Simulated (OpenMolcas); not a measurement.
# Si3H8 (trisilane) at 6 levels

Aim: a comparison of 6 runs (HF/STO-3G, B2PLYP/6-31G*, BLYP/6-31G*, PBE0/6-31G*, TPSS/6-31G*, MP2/6-31G*) of Si3H8 (trisilane). 

The results are computed with OpenMolcas 26.06.

1 further run of the same task is left out (set aside as unsound or not needed).

## Step 1: The molecule

Si3H8 has 11 atoms, charge 0, and is taken as a singlet. As SMILES, `[SiH3][SiH2][SiH3]`. The Si1–Si2 distance was set to 2.689 Å, away from the relaxed value.

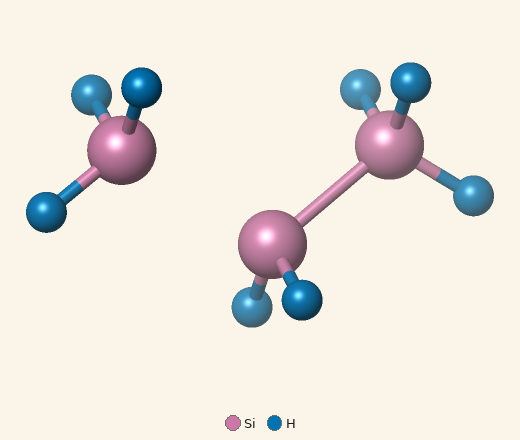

The structure, seen from a chosen angle (silicon pink, hydrogen blue).

## Step 2: A single-point energy at HF/STO-3G (run 1)

File input.xyz:

```xyz
11

Si    -1.417083     1.692868    -0.559616
Si    -0.462570    -0.807300    -0.296320
Si     1.631930    -0.774400     0.742750
H     -2.750363     1.693858    -1.219466
H     -0.478543     2.506578    -1.378416
H     -1.547053     2.326228     0.780294
H     -0.343400    -1.440160    -1.640160
H     -1.410380    -1.620800     0.516390
H      1.515950    -0.154940     2.090430
H      2.583820     0.031780    -0.068050
H      2.179610    -2.149160     0.894770
```

File run.input:

```
* H8Si3 Hartree-Fock
>>> EXPORT MOLCAS_PRINT=2
&GATEWAY
BasLib
$CurrDir
Coord
input.xyz
Basis
STO-3G
Group
NoSym
&SEWARD
&SCF
Thresholds
1e-10 1e-07 1e-07 1e-05
PrOrbitals
1 2
```

The basis set STO-3G is read from a file made from the Basis Set Exchange's data (not shown).

Command:

```console
$ export MOLCAS_MEM=1860
$ pymolcas run.input > run.log
```

Output:

```text
--- Start Module: gateway ---
[...]
--- Stop Module: gateway /rc=_RC_ALL_IS_WELL_ ---
--- Start Module: seward ---
[...]
      Basis functions           35
--- Stop Module: seward /rc=_RC_ALL_IS_WELL_ ---
--- Start Module: scf ---
[...]
       Convergence after   9 Iterations
[...]
::    Total SCF energy                               -861.4322079257
[...]
      Total spin, S                                     0.0000000000
[...]
      Total electronic charge=   50.000000
      Total            charge=   -0.000000
[...]
      Dipole Moment (debye):
      Origin of the operator (angstrom)=   -0.0781    0.0469   -0.0347
                   X= -6.2042E-02               Y= -1.6898E-01               Z= -4.4574E-02           Total=  1.8545E-01
      Quadrupole Moment (debye*angstrom):
[...]
--- Stop Module: scf /rc=_RC_ALL_IS_WELL_ ---
[...]
```

It took 1.5 s on 1 thread of Arm Neoverse V2, shared host; peak memory 0.37 GiB.

## Step 3: A single-point energy at B2PLYP/6-31G(d) (spherical functions) (run 2)

File job.inp:

```
* H8Si3 Kohn-Sham DFT
>>> EXPORT MOLCAS_PRINT=2
&gateway
baslib=$CurrDir
coord
11
angstrom
Si      -1.417083       1.692868      -0.559616
Si      -0.462570      -0.807300      -0.296320
Si       1.631930      -0.774400       0.742750
H       -2.750363       1.693858      -1.219466
H       -0.478543       2.506578      -1.378416
H       -1.547053       2.326228       0.780294
H       -0.343400      -1.440160      -1.640160
H       -1.410380      -1.620800       0.516390
H        1.515950      -0.154940       2.090430
H        2.583820       0.031780      -0.068050
H        2.179610      -2.149160       0.894770
basis=6-31Gs
group=NoSym
&seward
gridinput
Grid=UltraFine
End of Grid
&scf
ksdft=B2PLYP_SCF
thresholds=1e-10 1e-07 1e-07 1e-05
prorbitals=0
&mbpt2
frozen=15
```

The basis set 6-31G* is read from a file made from the Basis Set Exchange's data (not shown).

Command:

```console
$ export MOLCAS_MEM=1860
$ pymolcas job.inp > job.log
```

Output:

```text
--- Start Module: gateway ---
[...]
--- Stop Module: gateway /rc=_RC_ALL_IS_WELL_ ---
[...]
      Basis functions           70
[...]
--- Start Module: scf ---
[...]
       Convergence after  10 Iterations
[...]
::    Total KS-DFT energy                            -872.6859747634
[...]
      Total spin, S                                     0.0000000000
[...]
      Total electronic charge=   50.000000
      Total            charge=   -0.000000
[...]
      Dipole Moment (debye):
      Origin of the operator (angstrom)=   -0.0781    0.0469   -0.0347
                   X= -3.4645E-02               Y= -4.7299E-02               Z= -2.1037E-02           Total=  6.2290E-02
      Quadrupole Moment (debye*angstrom):
[...]
--- Stop Module: scf /rc=_RC_ALL_IS_WELL_ ---
[...]
--- Start Module: mbpt2 ---
[...]
 ###    WARNING: MP2 implementation intended for RHF references only         ###
 ###############################################################################
MBPT2 WARNING: Reference function according to RunFile:KS-DFT
I'll assume you know what you're doing and continue
WARNING!
Default frozen orbitals as non valence orbitals is overwritten by user input.
Default values:   6
[...]
       Reference weight ( Cref**2 )         =        0.83550
::    Total MBPT2 energy                             -872.9889935811
[...]
      Total MBPT2 calculations                           0.11      0.12
--- Stop Module: mbpt2 /rc=_RC_ALL_IS_WELL_ ---
[...]
```

Wall time 15 s (1 thread of Arm Neoverse V2, shared host); peak memory 0.41 GiB.

Run 3 isn't shown in full; the table further down has it.

## Step 4: The energy at PBE0/6-31G(d) (spherical functions) (run 4)

File coord.xyz:

```xyz
11

Si    -1.417083     1.692868    -0.559616
Si    -0.462570    -0.807300    -0.296320
Si     1.631930    -0.774400     0.742750
H     -2.750363     1.693858    -1.219466
H     -0.478543     2.506578    -1.378416
H     -1.547053     2.326228     0.780294
H     -0.343400    -1.440160    -1.640160
H     -1.410380    -1.620800     0.516390
H      1.515950    -0.154940     2.090430
H      2.583820     0.031780    -0.068050
H      2.179610    -2.149160     0.894770
```

File calc.inp:

```
&gateway
 baslib
 $CurrDir
 coord
 coord.xyz
 basis
 6-31Gs
 group
 NoSym

&seward
 gridinput
 Grid=UltraFine
 End of Grid

&scf
 ksdft
 PBE0
 thresholds
 1e-10 1e-07 1e-07 1e-05
 prorbitals
 0
```

The basis set 6-31G* is read from a file made from the Basis Set Exchange's data (not shown).

Command:

```console
$ export MOLCAS_MEM=1860
$ pymolcas calc.inp > calc.log
```

Output:

```text
--- Start Module: gateway ---
[...]
--- Stop Module: gateway /rc=_RC_ALL_IS_WELL_ ---
--- Start Module: seward ---
[...]
      Basis functions           70
--- Stop Module: seward /rc=_RC_ALL_IS_WELL_ ---
[...]
--- Start Module: scf ---
[...]
       Convergence after  12 Iterations
[...]
::    Total KS-DFT energy                            -872.8206684360
[...]
      Total spin, S                                     0.0000000000
[...]
      Total electronic charge=   50.000000
      Total            charge=   -0.000000
[...]
      Dipole Moment (debye):
      Origin of the operator (angstrom)=   -0.0781    0.0469   -0.0347
                   X= -3.0317E-02               Y= -1.6116E-02               Z= -1.6320E-02           Total=  3.8016E-02
      Quadrupole Moment (debye*angstrom):
[...]
--- Stop Module: scf /rc=_RC_ALL_IS_WELL_ ---
[...]
```

Run time: 17 s. Hardware: 1 thread of Arm Neoverse V2, shared host; peak memory 0.41 GiB.

Run 5 isn't shown in full; the table further down has it.

## Step 5: The energy at MP2/6-31G(d) (spherical functions) (run 6)

File mol.input:

```
>>> EXPORT MOLCAS_PRINT=2

&GATEWAY
  BasLib=$CurrDir
  BasisSet
  Si.6-31Gs....
  Si1 -1.417083 1.692868 -0.559616 angstrom
  Si2 -0.462570 -0.807300 -0.296320 angstrom
  Si3 1.631930 -0.774400 0.742750 angstrom
  End of Basis
  BasisSet
  H.6-31Gs....
  H4 -2.750363 1.693858 -1.219466 angstrom
  H5 -0.478543 2.506578 -1.378416 angstrom
  H6 -1.547053 2.326228 0.780294 angstrom
  H7 -0.343400 -1.440160 -1.640160 angstrom
  H8 -1.410380 -1.620800 0.516390 angstrom
  H9 1.515950 -0.154940 2.090430 angstrom
  H10 2.583820 0.031780 -0.068050 angstrom
  H11 2.179610 -2.149160 0.894770 angstrom
  End of Basis

&SEWARD

&SCF
  Thresholds=1e-10 1e-07 1e-07 1e-05
  PrOrbitals=1 2

&MBPT2
  Frozen=15
```

The basis set 6-31G* is read from a file made from the Basis Set Exchange's data (not shown).

Command:

```console
$ export MOLCAS_MEM=1860
$ pymolcas mol.input > mol.log
```

Output:

```text
--- Start Module: gateway ---
[...]
--- Stop Module: gateway /rc=_RC_ALL_IS_WELL_ ---
[...]
      Basis functions           70
[...]
--- Start Module: scf ---
[...]
       Convergence after  12 Iterations
[...]
::    Total SCF energy                               -871.3660605451
[...]
      Total spin, S                                     0.0000000000
[...]
      Total electronic charge=   50.000000
      Total            charge=   -0.000000
[...]
      Dipole Moment (debye):
      Origin of the operator (angstrom)=   -0.0781    0.0469   -0.0347
                   X= -3.0466E-02               Y= -5.2254E-02               Z= -1.9365E-02           Total=  6.3511E-02
      Quadrupole Moment (debye*angstrom):
[...]
--- Stop Module: scf /rc=_RC_ALL_IS_WELL_ ---
[...]
--- Start Module: mbpt2 ---
[...]
WARNING!
Default frozen orbitals as non valence orbitals is overwritten by user input.
Default values:   6
[...]
       Reference weight ( Cref**2 )         =        0.89300
::    Total MBPT2 energy                             -871.6034238625
[...]
      Total MBPT2 calculations                           0.12      0.13
--- Stop Module: mbpt2 /rc=_RC_ALL_IS_WELL_ ---
[...]
```

Run time: 3.9 s. Hardware: 1 thread of Arm Neoverse V2, shared host; peak memory 0.41 GiB.

## Step 6: The series

| run | level | frozen core orbitals | integration grid | energy (Eh) | dipole moment (D) of the reference | HOMO energy (eV) | LUMO energy (eV) | wall time |
| --- | --- | --- | --- | --- | --- | --- | --- | --- |
| 1 | HF/STO-3G | – | – | -861.432208 | 0.19 | -7.07 | 7.59 | 1.5 s |
| 2 | B2PLYP/6-31G* (spherical functions) | 15 | UltraFine | -872.767790 | 0.06 | -8.35 | 0.60 | 15 s |
| 3 | BLYP/6-31G* (spherical functions) | – | UltraFine | -873.155721 | 0.07 | -6.36 | -1.22 | 20 s |
| 4 | PBE0/6-31G* (spherical functions) | – | UltraFine | -872.820668 | 0.04 | -7.60 | -0.63 | 17 s |
| 5 | TPSS/6-31G* (spherical functions) | – | UltraFine | -873.284114 | 0.04 | -6.73 | -1.21 | 27 s |
| 6 | MP2/6-31G* (spherical functions) | 15 | – | -871.603424 | 0.06 | -9.81 | 2.56 | 3.9 s |

## Step 7: Summary of results

| quantity | value |
| --- | --- |
| run 6: total energy | -871.60342 Eh |
| run 6: dipole moment (mean-field density) | 0.06 D |
| run 6: HOMO energy (Hartree–Fock orbitals) | -9.81 eV |
| run 6: LUMO energy (Hartree–Fock orbitals) | 2.56 eV |
| run 6: HOMO–LUMO gap (Hartree–Fock orbitals) | 12.37 eV |
| run 6: correlation energy (15 core orbitals frozen) | -237.4 mEh |

What this shows: Over runs 1, 2, 3, 4, 5 the dipole moment (its size) runs from 0.04 D (PBE0/6-31G*) to 0.19 D (HF/STO-3G). The two ends differ in method and basis. Over runs 1, 2, 3, 4, 5 the HOMO–LUMO gap runs from 5.13 eV (BLYP/6-31G*) to 14.66 eV (HF/STO-3G). For B2PLYP the log adds the whole second-order term; the table takes 0.27 of it, as the functional is defined. Totals of different functionals can't be ranked against each other. In run 1 the basis is minimal, so the values are rough. All runs together took 84 s, the longest 27 s.
